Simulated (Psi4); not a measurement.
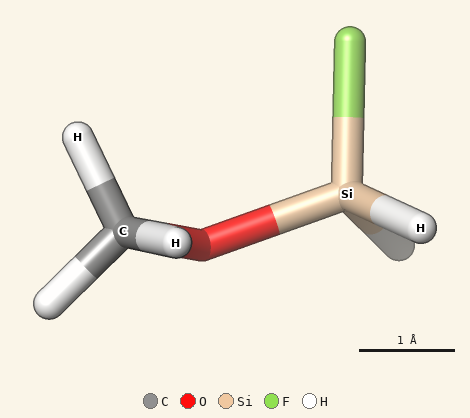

Figure 1. The input geometry (stick view, seen at a tilt).

# CH5FOSi (charge +1): single-point calculation (part 1 of 2)

CH5FOSi, charge +1, multiplicity 2, computed with TPSSh/def2-SVP, UKS (Psi4 1.11).

The geometry is that of the parent species in another charge or spin state. The geometry comes from this level: PBE0-D4/def2-TZVP.

**Input file (ch5fosi.py)**
```python
import psi4

psi4.set_memory(2200000000)
psi4.set_num_threads(1)
psi4.set_output_file('output.dat', False)

with open('ch5fosi.xyz') as f:
    atoms = ''.join(f.readlines()[2:])
m = psi4.geometry('1 2\n' + atoms + 'symmetry c1')

psi4.set_options({
    'basis': 'def2-SVP',
    'reference': 'uks',
    'puream': True,
    'e_convergence': 1e-09,
    'd_convergence': 1e-08,
    'scf_type': 'pk',
    'dft_radial_points': 99,
    'dft_spherical_points': 590,
    'maxiter': 100,
})

E, wfn = psi4.energy("tpssh", return_wfn=True)
psi4.oeprop(wfn, "MAYER_INDICES", "WIBERG_LOWDIN_INDICES", "MULLIKEN_CHARGES", title="TPSSH")
print(f'total energy {E:.8f} hartree = {E * 27.211386:.5f} eV')
for k, v in sorted(psi4.core.scalar_variables().items()):
    print(f'{k:45s} {v:18.10f}')
```

**File ch5fosi.xyz**
```
9
CH5FOSi
C     -0.280200     1.150700    -0.688400
O     -0.743600    -0.064200    -0.138000
Si     0.168900    -1.127700     0.679900
F      1.202000    -1.865200    -0.290100
H      0.189600     0.979000    -1.660800
H     -1.135900     1.813600    -0.823000
H      0.443400     1.643500    -0.029000
H     -0.748200    -2.141700     1.231900
H      0.992400    -0.434200     1.700300
```

Command:
```bash
python ch5fosi.py
```

**Output**
```
Psi4 1.11 release

   => Loading Basis Set <=

    Name: DEF2-SVP
    Role: ORBITAL
    Keyword: BASIS

         ---------------------------------------------------------
                                   SCF
                              UKS Reference
                        1 Threads,   2098 MiB Core
         ---------------------------------------------------------

  ==> Geometry <==

    Molecular point group: c1
    Full point group: C1

    Geometry (in Angstrom), charge = 1, multiplicity = 2:

       Center              X                  Y                   Z               Mass
    ------------   -----------------  -----------------  -----------------  -----------------
         C           -0.430737877313     1.804737387961    -0.731703168329    12.000000000000
         O           -0.894137877313     0.589837387961    -0.181303168329    15.994914619570
         SI           0.018362122687    -0.473662612039     0.636596831671    27.976926534650
         F            1.051462122687    -1.211162612039    -0.333403168329    18.998403162730
         H            0.039062122687     1.633037387961    -1.704103168329     1.007825032230
         H           -1.286437877313     2.467637387961    -0.866303168329     1.007825032230
         H            0.292862122687     2.297537387961    -0.072303168329     1.007825032230
         H           -0.898737877313    -1.487662612039     1.188596831671     1.007825032230
         H            0.841862122687     0.219837387961     1.656996831671     1.007825032230

  Running in c1 symmetry.

  Rotational constants: A =      0.43449  B =      0.12727  C =      0.10921 [cm^-1]
  Rotational constants: A =  13025.71929  B =   3815.40594  C =   3273.92887 [MHz]
  Nuclear repulsion =  182.271974550983259

  Charge       = 1
  Multiplicity = 2
  Electrons    = 41
  Nalpha       = 21
  Nbeta        = 20

  ==> Algorithm <==

  SCF Algorithm Type is PK.
  DIIS enabled.
  MOM disabled.
  Fractional occupation disabled.
  Guess Type is SAD.
  Energy threshold   = 1.00e-09
  Density threshold  = 1.00e-08
  Integral threshold = 1.00e-12

  ==> Primary Basis <==

  Basis Set: DEF2-SVP
    Blend: DEF2-SVP
    Number of shells: 41
    Number of basis functions: 85
    Number of Cartesian functions: 89
    Spherical Harmonics?: true
    Max angular momentum: 2

  ==> DFT Potential <==

   => LibXC <=

    Version 7.1.2

   => Composite Functional: TPSSH <=

    TPSSh Hyb-GGA Exchange-Correlation Functional

    Deriv               =              1
    GGA                 =           TRUE
    Meta                =           TRUE

    Exchange Hybrid     =           TRUE
    MP2 Hybrid          =          FALSE

   => Exchange Functionals <=

    0.9000   Tao, Perdew, Staroverov & Scuseria

   => Exact (HF) Exchange <=

    0.1000               HF

   => Correlation Functionals <=

    1.0000   Tao, Perdew, Staroverov & Scuseria

   => LibXC Density Thresholds  <==

    XC_HYB_MGGA_XC_TPSSH:  1.00E-15

   => Molecular Quadrature <=

    Radial Scheme          =       TREUTLER
    Pruning Scheme         =           NONE
    Nuclear Scheme         =       TREUTLER

    Blocking Scheme        =         OCTREE
    BS radius alpha        =              1
    Pruning alpha          =              1
    Radial Points          =             99
    Spherical Points       =            590
    Total Points           =         499000
    Total Blocks           =           3533
    Max Points             =            256
    Max Functions          =             83
    Weights Tolerance      =       1.00E-15

  ==> Integral Setup <==

  Using in-core PK algorithm.
   Calculation information:
      Number of atoms:                   9
      Number of AO shells:              41
      Number of primitives:             79
      Number of atomic orbitals:        89
      Number of basis functions:        85

      Integral cutoff                 1.00e-12
      Number of threads:                 1

  Performing in-core PK
  Using 13362680 doubles for integral storage.
  We computed 341998 shell quartets total.
  Whereas there are 371091 unique shell quartets.

  ==> DiskJK: Disk-Based J/K Matrices <==

    J tasked:                  Yes
    K tasked:                  Yes
    wK tasked:                  No
    Memory [MiB]:              398
    Schwarz Cutoff:          1E-12

  Cached 33.3% of DFT collocation blocks in 0.782 [GiB].

  Minimum eigenvalue in the overlap matrix is 1.0977668921E-02.
  Reciprocal condition number of the overlap matrix is 2.1294162121E-03.
    Using symmetric orthogonalization.

  ==> Pre-Iterations <==

  SCF Guess: Superposition of Atomic Densities via on-the-fly atomic UHF (no occupation information).

   -------------------------
    Irrep   Nso     Nmo
   -------------------------
     A         85      85
   -------------------------
    Total      85      85
   -------------------------

  ==> Iterations <==

                        Total Energy        Delta E     RMS |[F,P]|

   @UKS iter SAD:  -504.96949263287138   -5.04969e+02   0.00000e+00
   @UKS iter   1:  -504.91424798473236    5.52446e-02   7.46185e-03 ADIIS/DIIS
   @UKS iter   2:  -504.28994100643280    6.24307e-01   1.55013e-02 ADIIS/DIIS
   @UKS iter   3:  -505.07894160833155   -7.89001e-01   2.79152e-03 ADIIS/DIIS
   @UKS iter   4:  -505.10556254120036   -2.66209e-02   1.68476e-03 ADIIS/DIIS
   @UKS iter   5:  -505.11594931573666   -1.03868e-02   7.70716e-04 ADIIS/DIIS
   @UKS iter   6:  -505.11780311644378   -1.85380e-03   2.74904e-04 ADIIS/DIIS
   @UKS iter   7:  -505.11806958894084   -2.66472e-04   2.28535e-04 ADIIS/DIIS
   @UKS iter   8:  -505.11823268085169   -1.63092e-04   7.84232e-05 DIIS
   @UKS iter   9:  -505.11826957145780   -3.68906e-05   2.72641e-05 DIIS
   @UKS iter  10:  -505.11827861455276   -9.04309e-06   1.63732e-05 DIIS
   @UKS iter  11:  -505.11828404490717   -5.43035e-06   1.25180e-05 DIIS
   @UKS iter  12:  -505.11828599371984   -1.94881e-06   3.40353e-06 DIIS
   @UKS iter  13:  -505.11828618341065   -1.89691e-07   1.20292e-06 DIIS
   @UKS iter  14:  -505.11828619766334   -1.42527e-08   3.70675e-07 DIIS
   @UKS iter  15:  -505.11828619839559   -7.32257e-10   7.61937e-08 DIIS
   @UKS iter  16:  -505.11828619842908   -3.34808e-11   4.17193e-08 DIIS
   @UKS iter  17:  -505.11828619843567   -6.59384e-12   9.11394e-09 DIIS
  Energy and wave function converged.

  ==> Post-Iterations <==

   Electrons on quadrature grid:
      Nalpha   =   21.0000005756 ; deviation = 5.756e-07
      Nbeta    =   20.0000005558 ; deviation = 5.558e-07
      Ntotal   =   41.0000011314 ; deviation = 1.131e-06

   @Spin Contamination Metric:   5.910302788E-03
   @S^2 Expected:                7.500000000E-01
   @S^2 Observed:                7.559103028E-01
   @S   Expected:                5.000000000E-01
   @S   Observed:                5.000000000E-01

    Orbital Energies [Eh]
    ---------------------

    Alpha Occupied:

       1A    -66.280964     2A    -24.817543     3A    -19.410053
       4A    -10.433242     5A     -5.518581     6A     -3.872626
       7A     -3.869772     8A     -3.867186     9A     -1.358226
      10A     -1.310746    11A     -0.941929    12A     -0.799632
      13A     -0.738340    14A     -0.719218    15A     -0.707921
      16A     -0.652940    17A     -0.638151    18A     -0.612616
      19A     -0.600543    20A     -0.577811    21A     -0.564381

    Alpha Virtual:

      22A     -0.188866    23A     -0.183542    24A     -0.132582
      25A     -0.127889    26A     -0.097155    27A     -0.074251
      28A     -0.069164    29A     -0.048824    30A      0.009848
      31A      0.108848    32A      0.150829    33A      0.185552
      34A      0.204112    35A      0.222393    36A      0.242142
      37A      0.284012    38A      0.298019    39A      0.328165
      40A      0.371557    41A      0.424714    42A      0.433083
      43A      0.445414    44A      0.504250    45A      0.623261
      46A      0.648770    47A      0.668056    48A      0.728731
      49A      0.758782    50A      0.876379    51A      1.019652
      52A      1.048925    53A      1.050784    54A      1.074282
      55A      1.154373    56A      1.184269    57A      1.297625
      58A      1.316971    59A      1.349193    60A      1.410605
      61A      1.471474    62A      1.508864    63A      1.531691
      64A      1.560653    65A      1.589197    66A      1.632106
      67A      1.681684    68A      1.829364    69A      1.954750
      70A      1.991025    71A      2.078751    72A      2.114439
      73A      2.344490    74A      2.432134    75A      2.443016
      76A      2.557652    77A      2.713938    78A      2.750100
      79A      2.830694    80A      2.859277    81A      2.921810
      82A      2.946321    83A      2.965310    84A      3.032156
      85A      3.333114

    Beta Occupied:

       1A    -66.281058     2A    -24.815826     3A    -19.395219
       4A    -10.432814     5A     -5.518802     6A     -3.872773
       7A     -3.870226     8A     -3.867073     9A     -1.354063
      10A     -1.281945    11A     -0.932362    12A     -0.786413
      13A     -0.710022    14A     -0.701187    15A     -0.692581
      16A     -0.638769    17A     -0.628268    18A     -0.606477
      19A     -0.572868    20A     -0.545545

    Beta Virtual:

      21A     -0.506492    22A     -0.182817    23A     -0.178224
      24A     -0.125611    25A     -0.114625    26A     -0.092285
      27A     -0.070183    28A     -0.061053    29A     -0.044953
      30A      0.014245    31A      0.118815    32A      0.155041
      33A      0.188936    34A      0.212116    35A      0.230636
      36A      0.248258    37A      0.290511    38A      0.305573
      39A      0.335569    40A      0.377244    41A      0.430341
      42A      0.439388    43A      0.448529    44A      0.514362
      45A      0.637255    46A      0.655365    47A      0.683391
      48A      0.749404    49A      0.782860    50A      0.888678
      51A      1.032437    52A      1.054229    53A      1.059126
      54A      1.082914    55A      1.172295    56A      1.195136
      57A      1.306908    58A      1.334933    59A      1.364265
      60A      1.433517    61A      1.484887    62A      1.518562
      63A      1.539299    64A      1.570819    65A      1.599756
      66A      1.640957    67A      1.688020    68A      1.848118
      69A      1.963205    70A      2.004109    71A      2.089803
      72A      2.122242    73A      2.382023    74A      2.444899
      75A      2.470042    76A      2.580499    77A      2.727089
      78A      2.763592    79A      2.837690    80A      2.863775
      81A      2.936952    82A      2.951925    83A      2.970810
      84A      3.046816    85A      3.336064

    Final Occupation by Irrep:
              A
    DOCC [    20 ]
    SOCC [     1 ]
    NA   [    21 ]
    NB   [    20 ]

  @UKS Final Energy:  -505.11828619843567

   => Energetics <=

    Nuclear Repulsion Energy =            182.2719745509832592
    One-Electron Energy =               -1049.9668797180524962
    Two-Electron Energy =                 405.0647616427459070
    DFT Exchange-Correlation Energy =     -42.4881426741123462
    Empirical Dispersion Energy =           0.0000000000000000
    VV10 Nonlocal Energy =                  0.0000000000000000
    Total Energy =                       -505.1182861984356691

  UHF NO Occupations:
  HONO-2 :   19  A 1.9996012
  HONO-1 :   20  A 1.9980413
  HONO-0 :   21  A 1.0000000
  LUNO+0 :   22  A 0.0019587
  LUNO+1 :   23  A 0.0003988
  LUNO+2 :   24  A 0.0002005
  LUNO+3 :   25  A 0.0001543

Computation Completed

Properties will be evaluated at   0.000000,   0.000000,   0.000000 [a0]

Properties computed using the SCF density matrix

 Multipole Moments:

 ------------------------------------------------------------------------------------
     Multipole            Electronic (a.u.)      Nuclear  (a.u.)        Total (a.u.)
 ------------------------------------------------------------------------------------

 L = 1.  Multiply by 2.5417464519 to convert [e a0] to [Debye]
 Dipole X            :          1.6131846           -1.9439440           -0.3307593
 Dipole Y            :         -4.4304752            5.9446443            1.5141691
 Dipole Z            :         -0.1195546            0.5177225            0.3981679
 Magnitude           :                                                    1.6002023

 ------------------------------------------------------------------------------------

	total time  =        120 seconds =       2.00 minutes

Properties will be evaluated at   0.000000,   0.000000,   0.000000 [a0]

Properties computed using the TPSSH density matrix

  Mulliken Charges: (a.u.)
   Center  Symbol    Alpha    Beta     Spin     Total
       1     C     2.94087  2.92900  0.01186  0.13013
       2     O     4.38372  3.86857  0.51515 -0.25229
       3    SI     6.58478  6.59962 -0.01484  0.81560
       4     F     4.64695  4.59635  0.05060 -0.24330
       5     H     0.45645  0.38259  0.07386  0.16096
       6     H     0.43055  0.43075 -0.00020  0.13870
       7     H     0.46752  0.38698  0.08054  0.14550
       8     H     0.51942  0.44408  0.07534  0.03651
       9     H     0.56974  0.36205  0.20769  0.06821

   Total alpha = 21.00000, Total beta = 20.00000, Total charge =  1.00000

  Mayer Bond Indices:

  Total Bond Index:
  Irrep: 1 Size: 9 x 9
```

Time and hardware: the Psi4 run behind this (9 atoms in its input) took 2 min (wall time) on one thread of Intel Xeon Platinum 8375C (Ice Lake). The host was shared with other jobs, which can slow a run.
